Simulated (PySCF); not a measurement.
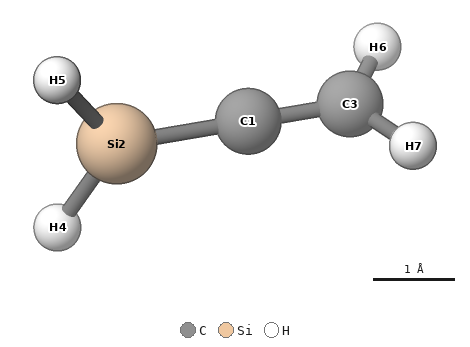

The structure (ball-and-stick view, seen at a tilt; atoms are numbered from 1 in the order of the input).

**C₂H₄Si: a changed input and its effect**

System: C₂H₄Si.
Method of the first run: RKS PBE-D4/def2-TZVPP, density fitting (PySCF 2.14.0).

The geometry comes from this level: PBE0-D4/def2-TZVP. Text and figures count atoms from 1; the logs count them from 0 in places.

The input, the first run:
```python
import json, numpy as np
from pyscf import gto, scf, dft, mp, cc
EV, BOHR = 27.211386245988, 0.529177210903
mol = gto.M(atom="""
C 0.128212 -0.053691 0.090089
Si -1.180864 0.460409 -0.835134
C 1.142489 -0.451853 0.807001
H -2.451322 -0.286961 -0.841159
H -1.096973 1.673734 -1.667891
H 1.894182 -1.136457 0.414623
H 1.289453 -0.120000 1.834598
""", basis="def2-tzvpp", charge=0, spin=0, max_memory=4335, verbose=0)
def mean_field(mol, dm=None):
    mf = dft.RKS(mol, xc="pbe").density_fit()
    mf.conv_tol = 1e-9; mf.grids.level = 4
    mf.kernel(dm0=dm)
    if not mf.converged: mf = mf.newton().run(mf.mo_coeff, mf.mo_occ)
    assert mf.converged
    return mf
def d4(mol):
    from pyscf.dispersion.dftd4 import DFTD4Dispersion
    real = gto.M(atom=[(mol.atom_pure_symbol(i), mol.atom_coord(i)) for i in range(7)], unit='B', charge=mol.charge, spin=None, basis='def2-svp', verbose=0)
    r = DFTD4Dispersion(real, xc="pbe", atm=True).get_dispersion(grad=True); return r["energy"], r["gradient"]
def energy_and_gradient(mol, dm=None):
    mf = mean_field(mol, dm); e, g = d4(mol)
    return mf, (mf.e_tot + e) * EV, (mf.nuc_grad_method().kernel()[:7] + g) * EV / BOHR
out = {}
mf = mean_field(mol); e = d4(mol)[0]
out.update(energy=(mf.e_tot + e) * EV, converged=True, dispersion=e * EV)
out['s2'] = mf.spin_square()[0]; out['nelec'] = mol.nelec
print(f"Total energy {out['energy']:.6f} eV, <S^2> {out['s2']:.4f}")
json.dump(out, open("out.json", "w"), default=float)
```

Launched with:
```bash
OMP_NUM_THREADS=2 python run.py
```

Hardware: 2 threads of Intel Xeon, 163 GiB of memory available, shared host.

Output (the first run):
```
Total energy -10008.175388 eV, <S^2> 0.0000
```

For the second run the input was changed thus:
```diff
-    mf = dft.RKS(mol, xc="pbe").density_fit()
+    mf = dft.RKS(mol, xc="pbe0").density_fit()
-    r = DFTD4Dispersion(real, xc="pbe", atm=True).get_dispersion(grad=True); return r["energy"], r["gradient"]
+    r = DFTD4Dispersion(real, xc="pbe0", atm=True).get_dispersion(grad=True); return r["energy"], r["gradient"]
```

Predict how the results change.

The total energies belong to different models, so their difference says nothing on which is more stable or more accurate. The functional changes from PBE to PBE0.

Output (the second run):
```
Total energy -10009.015146 eV, <S^2> 0.0000
```

The two runs side by side:

| quantity | the first run | the second run |
| --- | --- | --- |
| outcome | converged | converged |
| total energy (hartree) | −367.793662 | −367.824522 |
| basis functions | 160 | 160 |
| wall time (shared host) | 6.9 s | 6.4 s |
